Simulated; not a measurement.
# ScAlSe3 (model cell, started as cubic perovskite with Al in the octahedra): following an unstable mode

Wanted: the energy along a soft mode of ScAlSe3 (model cell, started as cubic perovskite with Al in the octahedra) and the structure at the end.

Main program and level: unnamed code; DFT PBE, scalar-relativistic, plane waves, PAW; PAW set soft_1.

The structure was built from a prototype and need not be the compound's stable phase.

## 1. The structure

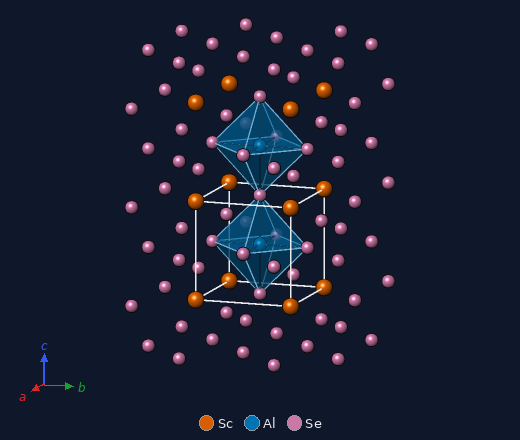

The starting structure, seen slightly off an axis (scandium orange, aluminium blue, selenium pink). 1×1×2 cells are drawn. Some periodic images of atoms are drawn too.

Structure file:

```cif
data_structure
_symmetry_space_group_name_H-M 'Pm-3m'
_symmetry_Int_Tables_number 221
_cell_length_a 4.8618
_cell_length_b 4.8618
_cell_length_c 4.8618
_cell_angle_alpha 90.000
_cell_angle_beta 90.000
_cell_angle_gamma 90.000
_cell_volume 114.92
loop_
_atom_site_label
_atom_site_type_symbol
_atom_site_symmetry_multiplicity
_atom_site_Wyckoff_symbol
_atom_site_fract_x
_atom_site_fract_y
_atom_site_fract_z
_atom_site_occupancy
Sc1 Sc 1 a 0.00000 0.00000 0.00000 1
Al1 Al 1 b 0.50000 0.50000 0.50000 1
Se1 Se 3 c 0.50000 0.50000 0.00000 1
```

## 2. Phonons on a q mesh

The cell comes from relaxations at this level that are not shown. Stability and thermal properties need the whole zone. Linear response on a 2×2×2 q mesh gives force constants as far as a supercell of that size would.

File input.yaml:

```yaml
crystal:
  lattice:
    - [4.8618479548, 0.0, 0.0]
    - [0.0, 4.8618479548, 0.0]
    - [0.0, 0.0, 4.8618479548]
  atoms:
    - { symbol: Sc, position: [0.0, 0.0, 0.0] }
    - { symbol: Al, position: [0.5, 0.5, 0.5] }
    - { symbol: Se, position: [0.5, 0.5, 0.0] }
    - { symbol: Se, position: [0.5, 0.0, 0.5] }
    - { symbol: Se, position: [0.0, 0.5, 0.5] }
kpoints:
  mp_grid: { grid: [8, 8, 8] }
hamiltonian:
  xc: pbe
  pseudopotentials: { kind: paw, paw: { folder: soft_1 } }
scf:
  occupations: { method: methfessel_paxton, width: 0.2 }
output:
  eigenvalues: true
phonons:
  method: dfpt
  qmesh: [2, 2, 2]
  temperatures: { t_max: 1000, t_step: 50 }
  qpath:
    path:
      - [[0.0, 0.0, 0.0], [0.0, 0.5, 0.0], [0.5, 0.5, 0.0], [0.0, 0.0, 0.0], [0.5, 0.5, 0.5], [0.0, 0.5, 0.0]]
      - [[0.5, 0.5, 0.5], [0.5, 0.5, 0.0]]
    npoints: 10
```

On the command line:

```console
$ dft run input.yaml --threads 4 --pin off --max-ram 16384MiB --backend cpu --events-out ev --progress --plain --runs-dir out
```

Numbers of over 12 decimals in the logs are rounded to 6 here.

Log:

```text
Engine: dft, aarch64-unknown-linux-gnu
Pseudopotentials: kind: paw
Pseudopotential: Sc, paw, valence charge 11, recommended cutoff 420 eV (normal), soft_1/Sc.paw
Pseudopotential: Al, paw, valence charge 3, recommended cutoff 420 eV (normal), soft_1/Al.paw
Pseudopotential: Se, paw, valence charge 16, recommended cutoff 420 eV (normal), soft_1/Se.paw
Functional definition: PBE
  parameter kappa = 0.804
  parameter beta = 0.066725
  exchange = pbe_x(kappa = kappa, mu = beta*pi^2/3)
  correlation = pbe_c(beta = beta)
Crystal: 5 atoms, lattice volume = 114.922 Å³
Basis set: ecut = 420 eV, 2301 PW (Γ), exchange–correlation on 72×72×72 points (8 copies of the dense FFT grid, shifted against one another)
Bands: 38, of which v1, the nominal top of the filled ones, is band 31 counted from 1 (30 counted from 0)
Symmetry: 48 space group operations
k-points: 35 of 512
Non-local potential: Sc, projectors of the file, l = 0: 3, l = 1: 2, l = 2: 3, l = 3: 1
Non-local potential: Al, projectors of the file, l = 0: 2, l = 1: 2, l = 2: 1
Non-local potential: Se, projectors of the file, l = 0: 2, l = 1: 2, l = 2: 3, l = 3: 1
PAW form: soft (Blöchl's): semilocal exchange-correlation on the pseudo side does not see the compensation charge
PAW one-centre angular grid: Sc, 590 points (default); XC on 64 Gauss nodes
PAW one-centre angular grid: Al, 110 points (default); XC on 64 Gauss nodes
PAW one-centre angular grid: Se, 590 points (default); XC on 64 Gauss nodes
Initial density: superposition of atomic densities (chi_scale 0.1, normalization cell, long waves kept (reshape's long-wave potential 0.01 eV rms))
Initial wavefunctions: pseudopotential atomic-orbital guess
Functional: x = pbe(κ = 0.804, μ = 0.219515), c = pbe(β = 0.066725)
SCF iter   1: F=—  HF=-19084.208997 eV  |F-HF|=—  |Δ(HF+E_count)|=         —  Δρ=1.04e-1  dr2=2.56e1  ethr=3.10e-3  ⟨swp⟩=5.8  Hψ=4987  notcnv=0
preconditioner: auto → Kerker (q_TF=auto, 2.462 Å⁻¹)  [metal: Δε(μ)=0.011 eV  Ē_g=6.182 eV  σ=0.200 eV  W_gap=0.05  n_scr=26 (ndim 8)  ℏωp=17.0 eV  f_vac=0.000  D(μ)=10.84/eV (n_scr^D=146)]
SCF iter   2: F=—  HF=-19083.290815 eV  |F-HF|=—  |Δ(HF+E_count)|=   9.18e-1  S|Δr|=    0.00e0  Δρ=4.88e-2  dr2=5.85e0  ethr=3.10e-3  ⟨swp⟩=2.0  Hψ=1805  notcnv=0  defer=3
SCF iter   3: F=—  HF=-19082.962266 eV  |F-HF|=—  |Δ(HF+E_count)|=   3.29e-1  S|Δr|=    0.00e0  Δρ=1.59e-2  dr2=6.79e-1  ethr=3.10e-3  ⟨swp⟩=2.0  Hψ=1493  notcnv=0  defer=3
SCF iter   4: F=—  HF=-19082.923977 eV  |F-HF|=—  |Δ(HF+E_count)|=   3.83e-2  S|Δr|=    0.00e0  Δρ=5.82e-3  dr2=9.09e-2  ethr=1.10e-3  ⟨swp⟩=1.9  Hψ=1509  notcnv=0  defer=2
SCF iter   5: F=—  HF=-19082.918512 eV  |F-HF|=—  |Δ(HF+E_count)|=   5.47e-3  S|Δr|=    0.00e0  Δρ=1.86e-3  dr2=9.40e-3  ethr=1.47e-4  ⟨swp⟩=1.0  Hψ=1351  notcnv=0  defer=2
SCF iter   6: F=—  HF=-19082.917954 eV  |F-HF|=—  |Δ(HF+E_count)|=   5.57e-4  S|Δr|=    0.00e0  Δρ=1.07e-3  dr2=3.39e-3  ethr=1.52e-5  ⟨swp⟩=2.0  Hψ=2363  notcnv=0  defer=2
SCF iter   7: F=—  HF=-19082.917624 eV  |F-HF|=—  |Δ(HF+E_count)|=   3.31e-4  S|Δr|=    0.00e0  Δρ=6.28e-4  dr2=1.14e-3  ethr=5.46e-6  ⟨swp⟩=1.0  Hψ=1326  notcnv=0  defer=2
SCF iter   8: F=—  HF=-19082.917504 eV  |F-HF|=—  |Δ(HF+E_count)|=   1.19e-4  S|Δr|=    0.00e0  Δρ=1.63e-4  dr2=7.46e-5  ethr=1.83e-6  ⟨swp⟩=1.0  Hψ=1326  notcnv=0  defer=2
SCF iter   9: F=—  HF=-19082.917498 eV  |F-HF|=—  |Δ(HF+E_count)|=   5.66e-6  S|Δr|=    0.00e0  Δρ=4.50e-5  dr2=4.60e-6  ethr=1.20e-7  ⟨swp⟩=1.1  Hψ=1333  notcnv=0  defer=2
SCF iter  10: F=—  HF=-19082.917499 eV  |F-HF|=—  |Δ(HF+E_count)|=   3.40e-7  S|Δr|=    0.00e0  Δρ=5.30e-6  dr2=3.24e-8  ethr=7.42e-9  ⟨swp⟩=1.1  Hψ=1334  notcnv=0  defer=2
SCF iter  11: F=—  HF=-19082.917499 eV  |F-HF|=—  |Δ(HF+E_count)|=   1.94e-8  S|Δr|=    0.00e0  Δρ=1.50e-6  dr2=5.95e-9  ethr=5.22e-11  ⟨swp⟩=2.0  Hψ=2434  notcnv=0  defer=2
SCF iter  12: F=—  HF=-19082.917499 eV  |F-HF|=—  |Δ(HF+E_count)|=  4.22e-10  S|Δr|=    0.00e0  Δρ=4.16e-7  dr2=4.20e-10  ethr=9.60e-12  ⟨swp⟩=2.0  Hψ=1602  notcnv=0  defer=2
SCF iter  13: F=—  HF=-19082.917499 eV  |F-HF|=—  |Δ(HF+E_count)|=  1.35e-10  S|Δr|=    0.00e0  Δρ=1.17e-7  dr2=4.02e-11  ethr=1.00e-12  ⟨swp⟩=2.0  Hψ=1597  notcnv=0  defer=2
SCF iter  14: F=-19082.917499 eV  HF=-19082.917499 eV  |F-HF|=0.00e0  |Δ(HF+E_count)|=    0.00e0  S|Δr|=    0.00e0  Δρ=2.90e-8  dr2=1.85e-12  ethr=1.00e-12  ⟨swp⟩=5.5  Hψ=5243  notcnv=0
SCF 1 converged in 14 iterations: F = -19082.917499 eV  dr2 = 1.85e-12
  greatest PAW one-centre occupation: 1.000 electrons in one spin orbital (limit 2), on the Se atom at site 2 (counted from 0), in its partial waves of l = 2
Initial density: read from a saved state, or passed on in memory by an earlier SCF of this step, an earlier step, the calling program or the single point that the run made first
iter 1 solved again at ethr=8.25e-8 eV; its pass at ethr=3.10e-3 eV (dr2=5.12e-5 eV) is discarded
SCF iter   1: F=—  HF=-19082.917499 eV  |F-HF|=—  |Δ(HF+E_count)|=         —  Δρ=2.59e-7  dr2=1.13e-10  ethr=8.25e-8  ⟨swp⟩=3.0  Hψ=8158  notcnv=0
eigensolver tolerance schedule: the retry pair's looser diagonalisation over-reported the residual by 453720.26 of it (diagonalisation noise at an unbounded share of the residual, at the tolerance the schedule requests for it); recorded, not acted on — ethr = c·dr2/N_el stays at c = 1.0e-1
preconditioner: auto → Resta (q_TF=auto, 2.462 Å⁻¹)  ε∞=7.1  [insulator: Δε(μ)=0.140 eV  Ē_g=6.857 eV  σ=0.200 eV  W_gap=0.55  n_scr=26 (ndim 8)  ℏωp=17.0 eV  f_vac=0.000  D(μ)=1.32/eV (n_scr^D=6)  ε∞_Penn≈7.1]
SCF iter   2: F=—  HF=-19082.917499 eV  |F-HF|=—  |Δ(HF+E_count)|=   1.08e-7  S|Δr|=    0.00e0  Δρ=1.63e-7  dr2=2.52e-11  ethr=1.00e-12  ⟨swp⟩=3.7  Hψ=3397  notcnv=0
SCF iter   3: F=—  HF=-19082.917499 eV  |F-HF|=—  |Δ(HF+E_count)|=  5.09e-11  S|Δr|=    0.00e0  Δρ=9.95e-8  dr2=8.69e-12  ethr=1.00e-12  ⟨swp⟩=4.5  Hψ=4184  notcnv=0
SCF iter   4: F=-19082.917499 eV  HF=-19082.917499 eV  |F-HF|=3.64e-12  |Δ(HF+E_count)|=  2.18e-11  S|Δr|=    0.00e0  Δρ=4.09e-8  dr2=2.14e-12  ethr=1.00e-12  ⟨swp⟩=3.0  Hψ=3403  notcnv=0
SCF 2 converged in 4 iterations: F = -19082.917499 eV  dr2 = 2.14e-12
  greatest PAW one-centre occupation: 1.000 electrons in one spin orbital (limit 2), on the Se atom at site 3 (counted from 0), in its partial waves of l = 2
phonons: the bands overlap, so this run is a metal and interpolates without the dipole-dipole term. If the crystal is really an insulator or semiconductor, its LO-TO splitting is missing
NSCF: frozen V_eff on 35 k-points
NSCF: frozen V_eff on 125 k-points
DFPT response loops at q = (0, 0, 0) (fractional): preconditioner auto → Kerker (q_TF=auto, 2.462 Å⁻¹) (partly filled bands, converged f_vac=0.000); β = 1.00, the filter's whole step (`scf.mixing.beta` (0.50) is not read by the response loops under this deck's `scf.mixing.preconditioner`; to damp them name `kerker` or `kerker_dos`, under which they read `scf.mixing.beta`, and type it under 1.00, their step now; both keys bind the ground state too); Broyden in place of MSR1
NSCF: frozen V_eff on 250 k-points
DFPT response loops at q = (0, 0, -0.5) (fractional): mixed as the last ones told, above
NSCF: frozen V_eff on 250 k-points
DFPT response loops at q = (0, -0.5, -0.5) (fractional): mixed as the last ones told, above
NSCF: frozen V_eff on 250 k-points
DFPT response loops at q = (-0.5, -0.5, -0.5) (fractional): mixed as the last ones told, above
SCF converged after 14 iterations
Stability not checked: this state was not tested for a lower state beside it, because cold or Methfessel-Paxton smearing, or corrected tetrahedra, fill the levels in a way that the test cannot read (fill_not_monotonic; see scf.lower_state_search)
Free energy (F): -19082.917499 eV
Harris-Foulkes:  -19082.917499 eV  (|F-HF|=0.00e0)
Internal energy: -19082.923068 eV  (E = F + TS)
E sigma→0 (E₀):  -19082.918891 eV
Entropy (-TS):   0.005570 eV (1.114 meV/atom)
Fermi energy:    8.373645 eV
--- Per-component energies (eV) ---
  E_band       = -1315.801093
  E_kinetic    = 561.970837
  E_local      = -8932.746814  (includes V_loc(G=0)·N_el)
  E_nonlocal   = -911.038951
  E_hartree    = 4556.588699
  E_xc         = -379.349025
  E_vxc        = -406.501722  (∫ρ·V_xc dr)
  E_paw        = -7849.946161  (= ΣΔE_a)
  E_vpaw       = -740.660884  (= ΣTr[D̂ρ^β])
  E_aug_tail   = -0.001027  (compensation charges beyond the density's cutoff)
  E_ewald      = -6128.400626
  E_smearing   = 0.005570  (= −TS)
  E_closure    = -0.000000  (closes the sum)
  Σ components = -19082.917499   (vs F -19082.917499, Δ=0.00e0)
--- Band table (eV; the first three rows and the last of 35) ---
  k-point 0: bands = [... 27 lower, 7.1569, 7.1569, 7.6031, 7.6031, 7.6031, 8.5239, 8.5239, 8.6647, ... 3 higher]
  k-point 1: bands = [... 27 lower, 6.9466, 6.9671, 7.4922, 7.4949, 7.4949, 8.5862, 8.6778, 8.8199, ... 3 higher]
  k-point 2: bands = [... 27 lower, 6.4948, 6.4948, 7.3064, 7.3064, 8.2623, 8.7102, 8.7439, 9.2757, ... 3 higher]
  k-point 34: bands = [... 27 lower, 7.0896, 8.8015, 8.8476, 8.8476, 8.8476, 8.9055, 8.9055, 8.9055, ... 3 higher]
--- Phonons (Γ-DFPT): 4 representative perturbations + reference (Σ response iterations 12) ---
  ASR residual: 2.177e-5 → 0.000e0 eV/Å²; symmetrization residual: 4.348e-6 eV/Å²
  ASR residual per site (eV/Å²): 5.68e-6 1.94e-5 2.18e-5 2.18e-5 2.18e-5
  Γ frequencies (cm⁻¹): -187.02 -187.02 -187.02 -119.57 -119.57 -119.57 0.00 0.00 0.00 58.78 58.78 58.78 335.25 335.25 335.25
--- Phonons (arbitrary-q DFPT): 4 irreducible q on the 2×2×2 mesh ---
  q = [0.0000, 0.0000, 0.0000] (star 1, of the zone-centre solve; hermiticity 6.64e-7, symmetrization 2.57e-12): -187.02 -187.02 -187.02 -119.57 -119.57 -119.57 0.00 0.00 0.00 58.78 58.78 58.78 335.25 335.25 335.25
  q = [0.0000, 0.0000, -0.5000] (star 3, 9 solved perturbations in 975 linear systems a pass and spin channel, the states on 125 of 512 k-point pairs; hermiticity 3.40e-7, symmetrization 3.71e-12): -169.07 -169.07 -112.68 -90.14 -90.14 -38.90 -28.93 11.16 11.16 82.14 82.14 217.60 311.66 333.96 333.96
  q = [0.0000, -0.5000, -0.5000] (star 3, 9 solved perturbations in 975 linear systems a pass and spin channel, the states on 125 of 512 k-point pairs; hermiticity 4.75e-7, symmetrization 1.02e-12): -175.13 -175.13 -153.29 -88.39 -82.49 -82.49 56.97 56.97 74.63 106.71 181.48 247.53 323.54 323.54 332.38
  q = [-0.5000, -0.5000, -0.5000] (star 1, 4 solved perturbations in 350 linear systems a pass and spin channel, the states on 125 of 512 k-point pairs; hermiticity 3.41e-7, symmetrization 4.30e-12): -183.22 -183.22 -183.22 -175.20 -175.20 -175.20 91.82 91.82 91.82 181.33 181.33 267.85 337.00 337.00 337.00
  sum rule: each row above includes the acoustic sum rule's correction from the zone centre's row sums; it moved no ω² by more than (0.44 cm⁻¹)²
  mesh force constants: q→R imaginary residual 8.00e-18; ASR residual 2.177e-5 → 0.000e0 eV/Å²; symmetrization residual 8.882e-15 eV/Å²
  interpolated dispersion: 62 rows × 15 modes
  density of states and harmonic sums: on the 14×14×14 q-mesh, interpolated from the force constants of a 2×2×2 supercell (no non-analytic term)
  largest difference from the sums on the solved wave vectors: F 2.37e-2 eV, S 7.19e-5 and C_V 4.80e-5 eV/K
  zero-point energy: 0.100734 eV/cell   skipped modes (ω ≤ 0): 744, of them read as no rigid motion or as one in doubt: 741 (6.191e0 modes/cell left out, lowest -187.02 cm⁻¹)   left out of the sums: 4.13e-1 of the cell's modes: C_V's classical limit lies that fraction below 3 k_B per atom; for a crystal, a wire or a layer, F and S can be off by more, and a phonons.interpolated_qmesh denser along its periods is the remedy for the sampling
```

Run time: 5 min. Hardware: 4 threads of Arm Neoverse V2, shared host; peak memory 1.7 GiB; 19 min of CPU time.

The column dr2 measures how far the density is from self-consistency, as an energy; F and HF (Harris–Foulkes) agree once it is small.

Numbers from this step:

| Quantity | Value |
| --- | --- |
| volume per atom | 22.98 Å³ |
| gap on the k-mesh | 0 eV |
| sum-rule residual before enforcement | 2.18e-5 eV/Å² |
| lowest frequency on the path | -187.0 cm⁻¹ |
| point group | m-3m |
| highest frequency on the path or at a solved wavevector | 337 cm⁻¹ |
| highest optical mode at the zone centre (no LO-TO term) | 335.2 cm⁻¹ |
| lowest optical zone-centre mode | -187.0 cm⁻¹ |
| lowest mode on the q mesh (acoustic modes at Γ apart) | -187.0 cm⁻¹ |

Frequencies (cm⁻¹) solved at each irreducible wavevector; negative means imaginary. Frequencies by wavevector, by row:

```tsv
q in reciprocal lattice units	star	mode 1	mode 2	mode 3	mode 4	mode 13	mode 14	mode 15
0 0 0	1	-187	-187	-187	-119.6	335.2	335.2	335.2
0 0 -0.5	3	-169.1	-169.1	-112.7	-90.1	311.7	334	334
0 -0.5 -0.5	3	-175.1	-175.1	-153.3	-88.4	323.5	323.5	332.4
-0.5 -0.5 -0.5	1	-183.2	-183.2	-183.2	-175.2	337	337	337
```

Interpolated from a 2×2×2 q mesh. The phonon branches at the labelled points (cm⁻¹):

```tsv
point	branch 1	branch 2	branch 3	branch 4	branch 12	branch 13	branch 14	branch 15
Γ	-187	-187	-187	-120	59	335	335	335
X	-169	-169	-113	-90	218	312	334	334
M	-175	-175	-153	-88	248	324	324	332
Γ	-187	-187	-187	-120	59	335	335	335
R	-183	-183	-183	-175	268	337	337	337
X	-169	-169	-113	-90	218	312	334	334
jump to R	-183	-183	-183	-175	268	337	337	337
M	-175	-175	-153	-88	248	324	324	332
```

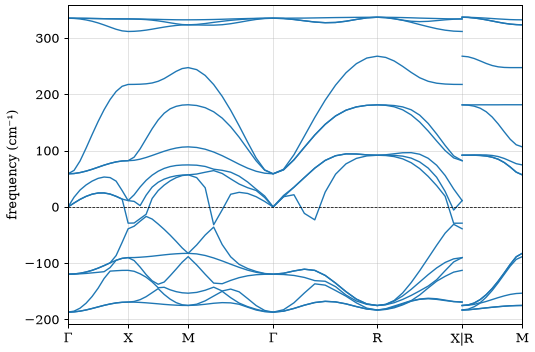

Phonon branches along the path.

Symmetry leaves 4 wavevectors to solve. The lowest mode among them, the acoustic zeros apart, lies at Γ and is imaginary, 187.0i cm⁻¹, so the energy falls along it.

## 3. The mode frozen in, largest atomic shift 0 Å

The mode followed lies at Γ with frequency 187.0i cm⁻¹ and is 3-fold degenerate, the softest among the wavevectors solved. At small amplitude the distorted cell has space group no. 160 by a symmetry search on the positions. The undistorted cell that holds it gives the zero of energy on the same k mesh.

input.yaml, the sections that differ from step 2:

```yaml
output:
  forces: true
  stress: true
  eigenvalues: true
# crystal, kpoints, hamiltonian, scf: as in step 2
# phonons: removed
```

Log:

```text
[...]
Crystal: 5 atoms, lattice volume = 114.922 Å³
Basis set: ecut = 420 eV, 2301 PW (Γ), exchange–correlation on 72×72×72 points (8 copies of the dense FFT grid, shifted against one another)
Bands: 38, of which v1, the nominal top of the filled ones, is band 31 counted from 1 (30 counted from 0)
Symmetry: 48 space group operations
[...]
k-points: 35 of 512
[...]
k-point 0: bands = [... 27 lower, 7.1569, 7.1569, 7.6031, 7.6031, 7.6031, 8.5240, 8.5240, 8.6647, ... 3 higher]
  k-point 1: bands = [... 27 lower, 6.9466, 6.9671, 7.4922, 7.4950, 7.4950, 8.5863, 8.6779, 8.8200, ... 3 higher]
  k-point 2: bands = [... 27 lower, 6.4948, 6.4948, 7.3064, 7.3064, 8.2623, 8.7103, 8.7439, 9.2758, ... 3 higher]
  k-point 34: bands = [... 27 lower, 7.0896, 8.8015, 8.8476, 8.8476, 8.8476, 8.9055, 8.9055, 8.9055, ... 3 higher]
[key lines of the parts left out:]
SCF converged after 10 iterations
Free energy (F): -19082.917499 eV
Fermi energy:    8.373674 eV
P = ⅓ Tr σ = -0.0018 GPa (-0.018 kbar)
```

The job ended after 2.1 s (4 threads; peak memory 0.49 GiB; 7.9 s of CPU time).

This step gave:

| Quantity | Value |
| --- | --- |
| pressure | -0.001807 GPa |
| energy from the undistorted cell | 0 meV/atom |

The run ends at a pressure of 0.00 GPa.

## 4. The mode frozen in, largest atomic shift 0.6 Å

The atoms are moved along the unstable eigenvector, the largest shift by 0.6 Å, with the cell fixed.

input.yaml, the sections that differ from step 3:

```yaml
crystal:
  lattice:
    - [4.8618479548, 0.0, 0.0]
    - [0.0, 4.8618479548, 0.0]
    - [0.0, 0.0, 4.8618479548]
  atoms:
    - { symbol: Sc, position: [-0.0712507188, 0.0712507188, 0.0712507188] }
    - { symbol: Al, position: [0.4938138683, 0.5061861317, 0.5061861317] }
    - { symbol: Se, position: [0.5210464872, 0.4789535128, -0.0005815776] }
    - { symbol: Se, position: [0.5210464872, -0.0005815776, 0.4789535128] }
    - { symbol: Se, position: [0.0005815776, 0.4789535128, 0.4789535128] }
# kpoints, hamiltonian, scf, output: as in step 3
```

Log:

```text
[...]
Crystal: 5 atoms, lattice volume = 114.922 Å³
Basis set: ecut = 420 eV, 2301 PW (Γ), exchange–correlation on 72×72×72 points (8 copies of the dense FFT grid, shifted against one another)
Bands: 38, of which v1, the nominal top of the filled ones, is band 31 counted from 1 (30 counted from 0)
Symmetry: 6 space group operations
[...]
k-points: 65 of 512 (time reversal used)
[...]
k-point 0: bands = [... 27 lower, 6.7083, 7.1856, 7.4898, 7.4898, 7.9688, 9.0353, 9.0885, 9.0885, ... 3 higher]
  k-point 1: bands = [... 27 lower, 6.6734, 6.9522, 7.2835, 7.4302, 7.9561, 9.0091, 9.1301, 9.2371, ... 3 higher]
  k-point 2: bands = [... 27 lower, 6.1230, 6.5661, 7.2393, 7.2430, 8.4019, 9.0688, 9.2217, 9.5604, ... 3 higher]
  k-point 64: bands = [... 27 lower, 7.0438, 7.8542, 7.8542, 8.8972, 9.0172, 9.3227, 9.3467, 9.3467, ... 3 higher]
[key lines of the parts left out:]
SCF converged after 11 iterations
Free energy (F): -19083.788257 eV
Fermi energy:    8.350350 eV
P = ⅓ Tr σ = 2.5008 GPa (25.008 kbar)
```

Elapsed: 6.6 s, on 4 threads; peak memory 0.52 GiB.

This step gave:

```
pressure                         : 2.501 GPa
energy from the undistorted cell : -173.9 meV/atom
```

The energy, extrapolated to zero smearing, is -173.88 meV/atom against the undistorted cell.

The run ends at a pressure of 2.50 GPa, with forces up to 1.2 eV/Å.

## 5. Energy along the mode, all amplitudes (two of the runs are shown above)

An imaginary frequency means negative curvature, so the energy should fall and then rise again as anharmonic terms take over.

This step gave:

```
depth at the lowest point sampled  : 173.9 meV/atom
largest atomic shift at that point : 0.6 Å
```

Energy from the parent against largest atomic shift:

```tsv
largest atomic shift (Å)	energy from the parent (meV/atom)
0.000	0
0.040	-1.20
0.080	-4.78
0.140	-14.4
0.220	-34.3
0.320	-68.0
0.450	-119
0.600	-174
```

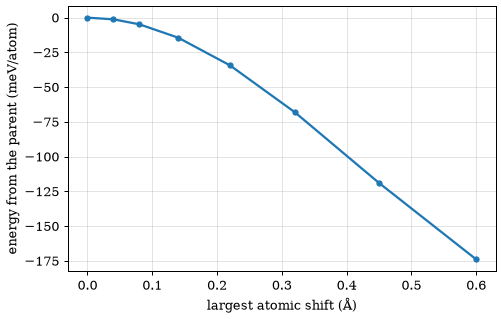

Energy from the parent, plotted against largest atomic shift.

Displacement at unit largest shift by atom:

```tsv
atom	x (Å)	y (Å)	z (Å)	size
Sc1	-0.577	0.577	0.577	0.999
Al2	-0.050	0.050	0.050	0.087
Se3	0.171	-0.171	-0.005	0.242
Se4	0.171	-0.005	-0.171	0.242
Se5	0.005	-0.171	-0.171	0.242
```

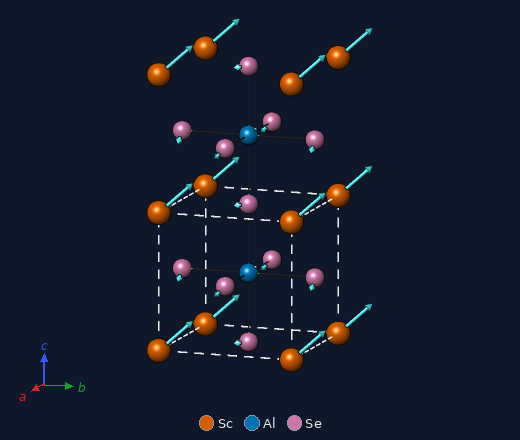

Displacement at unit largest shift as arrows, the longest 0.999 Å. 1×1×2 cells are drawn. Some periodic images of atoms are drawn too.

The lowest of the steps tried is the last one, at 0.6 Å, 174 meV/atom below the parent; the bottom of the well need not coincide with a step.

(Continued in part 2 of 2.)

[Logs are printed without paths, hosts, clocks, repeated set-up lines and the standing remarks that a program may print on its own settings, such as how far it seeks lower states.]

[Hosts, paths, dates, database ids (printed as entryN), source tags and the programs' standing remarks are cut or masked in the printed files.]
